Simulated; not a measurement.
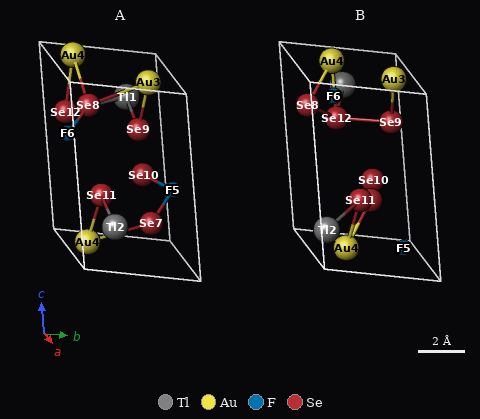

Two geometries of a crystal of TlAuSe$_{3}$F (a generated structure, set up in P1), drawn at one scale. One is the start of a relaxation, the other its converged end. The picture is a ball-and-stick view of the cell of the calculation, reduced to other axes, seen slightly off an axis. Lengths and directions refer to the drawn axes.

These are results of DFT, PAW plane waves, r2SCAN, not measurements. Set-up: plane-wave cutoff 500 eV; k-point mesh 4 × 3 × 3; occupations fermi dirac; smearing width 0.1 eV; mesh shifted by (0, 0.5, 0); no spin polarisation; atoms relaxed in a fixed cell; force threshold 0.03 eV/Å; at most 60 steps.

Q: Which of the two is the end point?

A: Structure B is the relaxed one. The start is a substituted structure. F5 moves most: 2.57 Å along [−1 −1 −3]. By element the largest moves are F 2.57 Å, Se 1.57 Å, Tl 1.32 Å, Au 0.87 Å. The cell doesn't change. Among the contacts that change: Tl1–F5 4.331 → 2.402 Å, Tl2–F6 4.323 → 2.525 Å, Tl2–F5 4.107 → 2.423 Å, Tl1–F6 3.926 → 2.422 Å. New bonds form: Se10–Se11 (3.39 → 2.42 Å), Se7–Se11 (3.80 → 2.34 Å), Se8–Se12 (3.38 → 2.35 Å), Se9–Se12 (3.30 → 2.41 Å). Bonds break: F5–Se10 (2.07 → 3.49 Å), F5–Se7 (2.17 → 3.07 Å), F6–Se8 (2.05 → 3.24 Å), Tl1–Se7 (3.11 → 4.04 Å). Among the angles between lasting bonds that change: Se11–Au4–Se12 169.5° → 156.5°, Se9–Au3–Se10 176.7° → 170.4°. The space group stays P1 (No. 1). After 23 accepted moves (24 points after the start) the energy has fallen by 531 meV per atom. The largest force component goes from 1.8 to 0.021 eV/Å. The line search rejected the trial step at point 22 of the run. The run took about 2.5 core-hours on a shared host.
